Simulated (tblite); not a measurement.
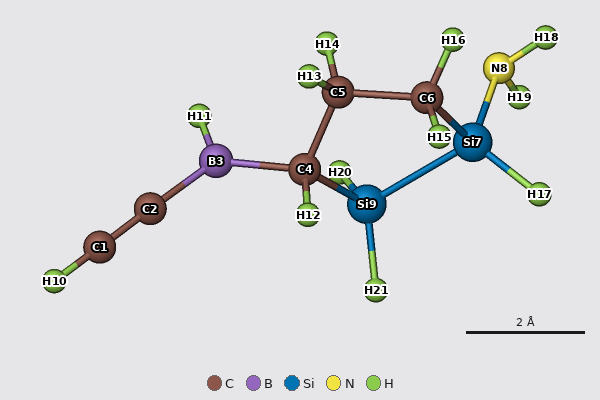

Figure 1. The input geometry (ball-and-stick view, seen at a tilt; atoms are numbered from 1 in the order of the input).

**Geometry relaxation, with input and output: C5H12BNSi2**

The run: geometry relaxation of C5H12BNSi2, SMILES C#CB[C@@H]1CC[Si@H](N)[SiH2]1. Method and program: GFN2-xTB geometry optimisation, gas phase (tblite 0.8.0).

## Input file
```
{"job": {"xc": "GFN2-xTB", "basis": "xTB", "kind": "relax"}, "charge": 0, "multiplicity": 1}
C     -4.485300    -0.933900     0.761300
C     -3.373900    -1.021900     0.330600
B     -1.926800    -1.150100    -0.192500
C     -0.854000    -0.013800     0.121500
C     -0.310200     0.632100    -1.148200
C      0.888300     1.539000    -0.850500
Si     2.083200     0.598200     0.232000
N      3.256300    -0.312200    -0.761700
Si     0.585000    -0.765900     1.072100
H     -5.485800    -0.848200     1.137200
H     -1.643600    -2.077700    -0.865100
H     -1.317700     0.760200     0.770000
H     -1.113100     1.239900    -1.627500
H      0.015500    -0.149300    -1.883800
H      0.546600     2.450200    -0.296200
H      1.393800     1.854900    -1.774100
H      2.752200     1.450800     1.232800
H      3.883200     0.382200    -1.203700
H      3.833000    -0.877500    -0.102500
H      0.856500    -2.143200     0.653700
H      0.407800    -0.596800     2.526800
```

The first line tells a small driver script what to run in tblite; the rest is the geometry in Å.

Run on 1 CPU thread, shared host.

Launched with:
```bash
OMP_NUM_THREADS=1 python <driver script> task.json out
```

## What the program printed
```
step      E/eV     max force
  0    -662.12946    2.180
  1    -662.25013    4.680
  2    -662.36908    1.236
  3    -662.41975    0.485
  4    -662.46704    0.366
  5    -662.51026    0.501
  6    -662.54065    0.347
  7    -662.56674    0.302
  8    -662.58543    0.245
  9    -662.59807    0.326
 10    -662.60761    0.279
 11    -662.61628    0.174
 12    -662.62283    0.174
 13    -662.62746    0.180
 14    -662.63076    0.184
 15    -662.63333    0.122
 16    -662.63575    0.140
 17    -662.63828    0.136
 18    -662.64098    0.132
 19    -662.64347    0.129
 20    -662.64529    0.085
 21    -662.64662    0.091
 22    -662.64779    0.083
 23    -662.64909    0.097
 24    -662.65059    0.102
 25    -662.65210    0.092
 26    -662.65353    0.095
 27    -662.65503    0.123
 28    -662.65669    0.135
 29    -662.65848    0.145
 30    -662.66043    0.138
 31    -662.66248    0.115
 32    -662.66451    0.105
 33    -662.66637    0.107
 34    -662.66792    0.096
 35    -662.66941    0.108
 36    -662.67118    0.151
 37    -662.67313    0.155
 38    -662.67486    0.107
 39    -662.67603    0.093
 40    -662.67682    0.085
 41    -662.67766    0.089
 42    -662.67868    0.094
 43    -662.67970    0.071
 44    -662.68061    0.059
 45    -662.68159    0.085
 46    -662.68283    0.124
 47    -662.68435    0.131
 48    -662.68587    0.091
 49    -662.68711    0.073
 50    -662.68822    0.084
 51    -662.68957    0.125
 52    -662.69126    0.132
 53    -662.69288    0.101
 54    -662.69395    0.193
 55    -662.69509    0.071
 56    -662.69616    0.073
 57    -662.69736    0.087
 58    -662.69855    0.084
 59    -662.69961    0.071
 60    -662.70035    0.055
 61    -662.70098    0.062
 62    -662.70171    0.074
 63    -662.70268    0.085
 64    -662.70370    0.082
 65    -662.70452    0.165
 66    -662.70528    0.083
 67    -662.70604    0.075
 68    -662.70735    0.089
 69    -662.70807    0.081
 70    -662.70873    0.053
 71    -662.70924    0.063
 72    -662.70988    0.062
 73    -662.71066    0.067
 74    -662.71139    0.071
 75    -662.71196    0.066
 76    -662.71247    0.058
 77    -662.71307    0.060
 78    -662.71377    0.063
 79    -662.71443    0.063
 80    -662.71502    0.065
 81    -662.71567    0.066
 82    -662.71637    0.072
 83    -662.71690    0.051
 84    -662.71719    0.039
 85    -662.71719    0.039
 86    -662.71726    0.056
 87    -662.71747    0.058
 88    -662.71761    0.042
 89    -662.71795    0.053
 90    -662.71808    0.039
 91    -662.71831    0.034
 92    -662.71852    0.038
 93    -662.71870    0.030
 94    -662.71884    0.029
 95    -662.71900    0.029
 96    -662.71922    0.048
 97    -662.71953    0.056
 98    -662.71984    0.047
 99    -662.72005    0.040
100    -662.72020    0.027
101    -662.72035    0.035
102    -662.72053    0.037
103    -662.72070    0.027
104    -662.72081    0.025
105    -662.72088    0.021
106    -662.72095    0.018
107    -662.72102    0.021
108    -662.72107    0.018
109    -662.72112    0.018
110    -662.72119    0.023
111    -662.72127    0.024
112    -662.72135    0.024
113    -662.72143    0.018
114    -662.72149    0.021
115    -662.72156    0.024
116    -662.72164    0.024
117    -662.72171    0.019
118    -662.72176    0.019
119    -662.72181    0.018
120    -662.72187    0.019
121    -662.72193    0.019
122    -662.72197    0.010
123    -662.72200    0.012
124    -662.72202    0.011
125    -662.72205    0.013
126    -662.72208    0.012
127    -662.72211    0.018
128    -662.72215    0.024
129    -662.72218    0.021
130    -662.72221    0.015
131    -662.72224    0.013
132    -662.72226    0.012
133    -662.72228    0.014
134    -662.72230    0.011
135    -662.72231    0.008
136    -662.72233    0.010
137    -662.72235    0.013
138    -662.72237    0.015
139    -662.72239    0.011
140    -662.72241    0.011
141    -662.72243    0.011
142    -662.72245    0.013
143    -662.72247    0.014
144    -662.72250    0.013
145    -662.72253    0.014
146    -662.72255    0.010
147    -662.72257    0.010
148    -662.72258    0.008
149    -662.72259    0.023
150    -662.72260    0.015
151    -662.72261    0.011
152    -662.72263    0.010
153    -662.72264    0.010
154    -662.72266    0.009
155    -662.72267    0.008
156    -662.72267    0.007
157    -662.72268    0.008
158    -662.72269    0.010
159    -662.72271    0.011
160    -662.72272    0.007
161    -662.72273    0.006
162    -662.72274    0.006
163    -662.72275    0.009
164    -662.72276    0.009
165    -662.72276    0.005
166    -662.72277    0.007
167    -662.72278    0.010
168    -662.72279    0.011
169    -662.72281    0.010
170    -662.72282    0.010
171    -662.72283    0.009
172    -662.72284    0.007
173    -662.72285    0.008
174    -662.72286    0.005
175    -662.72286    0.005
176    -662.72287    0.005
177    -662.72287    0.007
178    -662.72288    0.007
179    -662.72288    0.005
180    -662.72288    0.004
```

## Trajectory as extended XYZ (Å, eV, eV/Å), 10 of the 12 frames kept, from step=0 to step=180
```
21
Properties=species:S:1:pos:R:3:forces:R:3 step=0 energy=-662.12946
C    -4.4853   -0.9339    0.7613   -1.6370   0.1550   0.6170
C    -3.3739   -1.0219    0.3306    2.0430  -0.2810  -0.5770
B    -1.9268   -1.1501   -0.1925   -0.6040   0.4240   0.2450
C    -0.8540   -0.0138    0.1215   -1.5990  -0.2790  -0.0620
C    -0.3102    0.6321   -1.1482    0.1320   0.2280  -0.7880
C     0.8883    1.5390   -0.8505   -0.1820   0.9730  -0.2500
Si    2.0832    0.5982    0.2320    2.1390   0.1190  -0.4030
N     3.2563   -0.3122   -0.7617    0.4950   0.9720   1.2260
Si    0.5850   -0.7659    1.0721   -0.4630  -1.3090   1.1000
H    -5.4858   -0.8482    1.1372    0.6420  -0.0440  -0.2600
H    -1.6436   -2.0777   -0.8651   -0.0640   0.1950   0.0690
H    -1.3177    0.7602    0.7700    0.2690  -0.1350  -0.3730
H    -1.1131    1.2399   -1.6275    0.4100  -0.4330   0.1640
H     0.0155   -0.1493   -1.8838   -0.3310   0.5310   0.5720
H     0.5466    2.4502   -0.2962    0.2020  -0.5860  -0.5950
H     1.3938    1.8549   -1.7741   -0.4470   0.1330   0.1500
H     2.7522    1.4508    1.2328    0.0640   0.2060  -0.1100
H     3.8832    0.3822   -1.2037   -0.2850  -0.8510   0.1320
H     3.8330   -0.8775   -0.1025   -0.4480   0.4610  -1.0090
H     0.8565   -2.1432    0.6537   -0.1800  -0.1900   0.2580
H     0.4078   -0.5968    2.5268   -0.1570  -0.2890  -0.1070
21
Properties=species:S:1:pos:R:3:forces:R:3 step=16 energy=-662.63575
C    -4.4625   -0.9450    0.7827   -0.0560   0.0070   0.0370
C    -3.3251   -1.0604    0.4002    0.0610  -0.0130   0.0220
B    -1.9434   -1.1261   -0.1913    0.0170   0.0260  -0.0360
C    -0.8875   -0.0204    0.1099    0.0520   0.0670  -0.0260
C    -0.2826    0.6325   -1.1441    0.0500  -0.0020  -0.0490
C     0.9061    1.5560   -0.8529    0.0260  -0.0310   0.0140
Si    2.1545    0.6543    0.2822   -0.0710  -0.0800   0.0180
N     3.3287   -0.1874   -0.6686   -0.0600   0.0050  -0.0340
Si    0.5722   -0.8092    1.1066   -0.0130  -0.0260   0.0360
H    -5.4556   -0.8457    1.1170    0.0130  -0.0140   0.0200
H    -1.6856   -2.0012   -0.9293   -0.0070  -0.0050  -0.0690
H    -1.2989    0.7808    0.7299   -0.0130   0.0580   0.0740
H    -1.0631    1.2094   -1.6505   -0.0360   0.0000  -0.0050
H     0.0339   -0.1441   -1.8397    0.0670  -0.1120  -0.0500
H     0.5399    2.4486   -0.3448    0.0010   0.0490   0.0290
H     1.3377    1.8898   -1.7964    0.0140   0.0010  -0.0010
H     2.7636    1.6231    1.2170    0.0020   0.0380   0.0000
H     3.9219    0.3195   -1.3065   -0.0180   0.0300  -0.0010
H     3.8544   -0.9313   -0.2399   -0.0010   0.0110   0.0040
H     0.7214   -2.2399    0.8101    0.0200  -0.0490  -0.0480
H     0.2610   -0.7865    2.5405   -0.0480   0.0390   0.0660
21
Properties=species:S:1:pos:R:3:forces:R:3 step=32 energy=-662.66451
C    -4.4198   -0.9724    0.8593   -0.0440  -0.0070   0.0300
C    -3.2925   -1.0693    0.4437    0.0060   0.0110  -0.0210
B    -1.9502   -1.0766   -0.2321    0.0110  -0.0080  -0.0200
C    -0.8816    0.0038    0.0799    0.0710  -0.0330   0.0520
C    -0.2251    0.5975   -1.1729   -0.0060   0.0010   0.0370
C     0.9276    1.5462   -0.8391   -0.0320   0.0070  -0.0380
Si    2.1285    0.6459    0.3441   -0.0480  -0.0160  -0.0920
N     3.2592   -0.1829   -0.6657    0.0300   0.0010  -0.0410
Si    0.5297   -0.8189    1.1265   -0.0600  -0.0200   0.0460
H    -5.4044   -0.8933    1.2203   -0.0110  -0.0180   0.0550
H    -1.7338   -1.8731   -1.0665   -0.0300  -0.0540  -0.0230
H    -1.2625    0.8270    0.6950   -0.0310  -0.0010  -0.0320
H    -0.9938    1.1316   -1.7423    0.0560   0.0110  -0.0460
H     0.1461   -0.2140   -1.8047    0.0000   0.0350  -0.0090
H     0.5251    2.4377   -0.3564   -0.0060   0.0290   0.0150
H     1.3912    1.8756   -1.7680    0.0720   0.0320   0.0040
H     2.7583    1.6243    1.2489    0.0120   0.0370   0.0750
H     3.7975    0.3666   -1.3166    0.0350  -0.0070  -0.0570
H     3.8410   -0.9095   -0.2839   -0.0010  -0.0120   0.0520
H     0.7063   -2.2476    0.8188   -0.0180   0.0130  -0.0140
H     0.1442   -0.7816    2.5438   -0.0060  -0.0020   0.0280
21
Properties=species:S:1:pos:R:3:forces:R:3 step=65 energy=-662.70452
C    -4.2464   -1.0899    1.1279    0.1470   0.0030  -0.0740
C    -3.2274   -1.0856    0.4810   -0.1270   0.0010   0.0760
B    -1.9958   -1.0174   -0.3828    0.0040  -0.0050  -0.0030
C    -0.9201    0.0609   -0.0974    0.0150  -0.0150   0.0190
C    -0.1485    0.6214   -1.2960    0.0150  -0.0040   0.0190
C     0.9678    1.5617   -0.8423    0.0330   0.0340   0.0140
Si    2.0788    0.6112    0.3836    0.0460   0.0000   0.0050
N     3.2527   -0.2282   -0.5703    0.0050  -0.0020  -0.0070
Si    0.3776   -0.7910    1.0792   -0.0580   0.0060  -0.0170
H    -5.1311   -1.0949    1.6957   -0.0250  -0.0140   0.0260
H    -1.8666   -1.7950   -1.2545    0.0120   0.0260  -0.0120
H    -1.3111    0.9100    0.4753   -0.0250  -0.0430   0.0070
H    -0.8445    1.1594   -1.9503    0.0360  -0.0280   0.0030
H     0.2868   -0.1964   -1.8755   -0.0500  -0.0080  -0.0350
H     0.5156    2.4164   -0.3376    0.0240   0.0700  -0.0190
H     1.5108    1.9510   -1.7023   -0.0100   0.0110  -0.0450
H     2.6830    1.5448    1.3602   -0.0260  -0.0030  -0.0080
H     3.7244    0.2569   -1.3192   -0.0240  -0.0060   0.0520
H     3.8991   -0.8486   -0.1113   -0.0050  -0.0150  -0.0080
H     0.4938   -2.2320    0.8050    0.0150   0.0040   0.0030
H    -0.1077   -0.6978    2.4637    0.0010  -0.0100   0.0050
21
Properties=species:S:1:pos:R:3:forces:R:3 step=81 energy=-662.71567
C    -4.1413   -1.1530    1.2229    0.0080  -0.0100  -0.0030
C    -3.1881   -1.1223    0.4854    0.0190   0.0130   0.0030
B    -2.0050   -0.9967   -0.4404   -0.0170   0.0350  -0.0200
C    -0.9446    0.0926   -0.1419    0.0100  -0.0260   0.0600
C    -0.1535    0.6628   -1.3225   -0.0320  -0.0460   0.0090
C     0.9973    1.5689   -0.8781   -0.0160  -0.0180   0.0070
Si    2.0468    0.6069    0.3958    0.0520   0.0270   0.0070
N     3.2423   -0.2587   -0.5066   -0.0020  -0.0050   0.0130
Si    0.3178   -0.7761    1.0588    0.0040   0.0050  -0.0020
H    -4.9739   -1.1893    1.8650   -0.0100  -0.0170   0.0010
H    -1.8959   -1.7259   -1.3560   -0.0010   0.0100   0.0250
H    -1.3517    0.9236    0.4444    0.0010   0.0180  -0.0200
H    -0.8359    1.2251   -1.9694    0.0170  -0.0130  -0.0110
H     0.2518   -0.1635   -1.9118   -0.0070   0.0110  -0.0500
H     0.5837    2.4664   -0.4143    0.0110   0.0120  -0.0150
H     1.5613    1.8959   -1.7526    0.0050   0.0060   0.0320
H     2.6193    1.5440    1.3899   -0.0140  -0.0160  -0.0250
H     3.7465    0.2192   -1.2378    0.0020  -0.0010   0.0240
H     3.8626   -0.8909   -0.0267   -0.0330   0.0120  -0.0080
H     0.4522   -2.2175    0.7959   -0.0050  -0.0050  -0.0210
H    -0.2008   -0.6944    2.4321    0.0070   0.0080  -0.0040
21
Properties=species:S:1:pos:R:3:forces:R:3 step=98 energy=-662.71984
C    -4.1380   -1.1794    1.2392   -0.0280  -0.0170   0.0310
C    -3.1862   -1.1097    0.5032    0.0060   0.0050  -0.0050
B    -2.0152   -0.9722   -0.4343   -0.0020   0.0090  -0.0100
C    -0.9407    0.1043   -0.1437   -0.0180   0.0070  -0.0300
C    -0.1522    0.6609   -1.3338   -0.0150   0.0040   0.0030
C     0.9997    1.5670   -0.8886   -0.0090  -0.0070  -0.0180
Si    2.0481    0.6181    0.3953   -0.0250  -0.0210   0.0070
N     3.2409   -0.2626   -0.4931    0.0120  -0.0040  -0.0060
Si    0.3189   -0.7683    1.0505    0.0210  -0.0270   0.0130
H    -4.9676   -1.2513    1.8829    0.0030   0.0000  -0.0030
H    -1.9236   -1.7027   -1.3501    0.0130   0.0140   0.0000
H    -1.3343    0.9470    0.4359    0.0000  -0.0090  -0.0150
H    -0.8338    1.2246   -1.9810    0.0110   0.0040   0.0150
H     0.2463   -0.1628   -1.9334   -0.0020   0.0040   0.0470
H     0.5852    2.4694   -0.4347    0.0110   0.0000  -0.0140
H     1.5705    1.8869   -1.7600    0.0130   0.0190  -0.0080
H     2.6161    1.5582    1.3857   -0.0030   0.0100  -0.0070
H     3.7863    0.2186   -1.1915    0.0070   0.0010   0.0090
H     3.8243   -0.9242   -0.0076   -0.0070  -0.0050   0.0000
H     0.4386   -2.2073    0.7641    0.0110   0.0060   0.0000
H    -0.1923   -0.6975    2.4273    0.0030   0.0040  -0.0100
21
Properties=species:S:1:pos:R:3:forces:R:3 step=114 energy=-662.72149
C    -4.1436   -1.1998    1.2482   -0.0090  -0.0100   0.0090
C    -3.1933   -1.1016    0.5131    0.0020   0.0000   0.0020
B    -2.0262   -0.9512   -0.4275    0.0020  -0.0040  -0.0060
C    -0.9439    0.1173   -0.1395   -0.0060   0.0070  -0.0170
C    -0.1536    0.6621   -1.3335    0.0040  -0.0040  -0.0080
C     1.0021    1.5681   -0.8995   -0.0060   0.0030  -0.0070
Si    2.0479    0.6201    0.3879   -0.0080   0.0030  -0.0020
N     3.2457   -0.2663   -0.4894    0.0040   0.0070   0.0020
Si    0.3209   -0.7665    1.0426    0.0010  -0.0030   0.0070
H    -4.9726   -1.2939    1.8892   -0.0010   0.0040   0.0070
H    -1.9389   -1.6754   -1.3482    0.0050   0.0000  -0.0150
H    -1.3296    0.9630    0.4401    0.0080   0.0020   0.0020
H    -0.8299    1.2179   -1.9924   -0.0020   0.0050   0.0200
H     0.2465   -0.1721   -1.9155   -0.0030  -0.0080  -0.0090
H     0.5925    2.4751   -0.4510    0.0020   0.0060   0.0040
H     1.5709    1.8838   -1.7742    0.0090  -0.0100  -0.0040
H     2.6081    1.5715    1.3719    0.0060   0.0010   0.0040
H     3.8273    0.2243   -1.1512    0.0050   0.0000  -0.0020
H     3.7981   -0.9543   -0.0041   -0.0090   0.0000   0.0040
H     0.4468   -2.2024    0.7447   -0.0020   0.0020  -0.0010
H    -0.1841   -0.7030    2.4206   -0.0020  -0.0020   0.0090
21
Properties=species:S:1:pos:R:3:forces:R:3 step=147 energy=-662.72257
C    -4.1238   -1.2234    1.2704    0.0020   0.0010   0.0030
C    -3.1869   -1.1078    0.5207    0.0060  -0.0010  -0.0030
B    -2.0336   -0.9409   -0.4355    0.0000   0.0030  -0.0020
C    -0.9483    0.1251   -0.1469   -0.0050   0.0000   0.0010
C    -0.1624    0.6736   -1.3423   -0.0040  -0.0030   0.0010
C     1.0090    1.5649   -0.9178   -0.0030  -0.0020   0.0000
Si    2.0413    0.6222    0.3849    0.0010   0.0100  -0.0020
N     3.2531   -0.2683   -0.4685   -0.0010   0.0020   0.0060
Si    0.3141   -0.7653    1.0332   -0.0040   0.0000  -0.0030
H    -4.9406   -1.3276    1.9256    0.0030   0.0000   0.0010
H    -1.9570   -1.6510   -1.3688    0.0010   0.0040   0.0030
H    -1.3284    0.9689    0.4391    0.0000   0.0020  -0.0010
H    -0.8419    1.2443   -1.9844    0.0030   0.0010  -0.0050
H     0.2201   -0.1590   -1.9383    0.0000  -0.0030   0.0010
H     0.6164    2.4865   -0.4836   -0.0010  -0.0020   0.0010
H     1.5845    1.8556   -1.7970    0.0020  -0.0020   0.0030
H     2.5859    1.5803    1.3726    0.0040  -0.0070  -0.0050
H     3.8698    0.2217   -1.0981   -0.0030   0.0030  -0.0010
H     3.7719   -0.9768    0.0242    0.0020  -0.0020   0.0020
H     0.4377   -2.2001    0.7311    0.0000  -0.0040  -0.0020
H    -0.1899   -0.7059    2.4119   -0.0020  -0.0010   0.0040
21
Properties=species:S:1:pos:R:3:forces:R:3 step=163 energy=-662.72275
C    -4.1107   -1.2289    1.2830   -0.0040   0.0000   0.0030
C    -3.1826   -1.1088    0.5231    0.0030   0.0010  -0.0030
B    -2.0368   -0.9356   -0.4404    0.0020   0.0000   0.0000
C    -0.9528    0.1311   -0.1529    0.0020  -0.0010   0.0010
C    -0.1635    0.6757   -1.3474    0.0010   0.0000  -0.0010
C     1.0099    1.5633   -0.9213    0.0030   0.0020   0.0020
Si    2.0372    0.6204    0.3851    0.0040   0.0030   0.0070
N     3.2543   -0.2711   -0.4598    0.0010   0.0020   0.0020
Si    0.3059   -0.7651    1.0277   -0.0020   0.0010  -0.0020
H    -4.9207   -1.3376    1.9458    0.0000  -0.0010   0.0040
H    -1.9606   -1.6440   -1.3747   -0.0040   0.0010  -0.0010
H    -1.3311    0.9762    0.4323    0.0010  -0.0020   0.0000
H    -0.8392    1.2485   -1.9917   -0.0010   0.0020  -0.0030
H     0.2166   -0.1591   -1.9418    0.0040  -0.0020   0.0000
H     0.6195    2.4862   -0.4882   -0.0040   0.0030   0.0000
H     1.5886    1.8519   -1.7990    0.0030  -0.0020  -0.0030
H     2.5834    1.5774    1.3729   -0.0050  -0.0030  -0.0020
H     3.8739    0.2207   -1.0852   -0.0010   0.0000  -0.0050
H     3.7733   -0.9750    0.0393   -0.0010  -0.0030  -0.0010
H     0.4273   -2.1990    0.7195    0.0010   0.0000   0.0010
H    -0.2008   -0.7103    2.4057   -0.0010   0.0000   0.0010
21
Properties=species:S:1:pos:R:3:forces:R:3 step=180 energy=-662.72288
C    -4.0993   -1.2313    1.2948   -0.0010   0.0020  -0.0020
C    -3.1800   -1.1068    0.5250    0.0010   0.0000   0.0020
B    -2.0410   -0.9309   -0.4464    0.0000   0.0010  -0.0010
C    -0.9535    0.1325   -0.1595    0.0000  -0.0010   0.0020
C    -0.1592    0.6745   -1.3518    0.0000   0.0000   0.0020
C     1.0122    1.5630   -0.9213    0.0010   0.0000   0.0000
Si    2.0334    0.6213    0.3908   -0.0010   0.0000   0.0000
N     3.2519   -0.2694   -0.4526   -0.0010   0.0000   0.0000
Si    0.3002   -0.7661    1.0244   -0.0010  -0.0020   0.0010
H    -4.9021   -1.3437    1.9657    0.0000  -0.0010   0.0020
H    -1.9732   -1.6355   -1.3842    0.0000   0.0010  -0.0010
H    -1.3306    0.9787    0.4249    0.0010   0.0000   0.0020
H    -0.8316    1.2458   -2.0009    0.0010  -0.0020  -0.0010
H     0.2245   -0.1620   -1.9417    0.0000   0.0030  -0.0020
H     0.6196    2.4871   -0.4926   -0.0020  -0.0010   0.0000
H     1.5958    1.8491   -1.7966    0.0000   0.0000  -0.0010
H     2.5740    1.5782    1.3815   -0.0010  -0.0020  -0.0020
H     3.8658    0.2191   -1.0861    0.0010  -0.0010   0.0020
H     3.7737   -0.9718    0.0457    0.0010   0.0020  -0.0010
H     0.4224   -2.1992    0.7125    0.0010   0.0000   0.0000
H    -0.2120   -0.7156    2.4005    0.0000   0.0010   0.0010
```

## Results in brief

| quantity | value |
| --- | --- |
| outcome | converged |
| total energy | −662.7229 eV |
| wall time | 1.9 s |
| peak memory | 0.85 GiB |

Hardware: one thread of AMD EPYC 7B13. The machine was shared with other jobs.
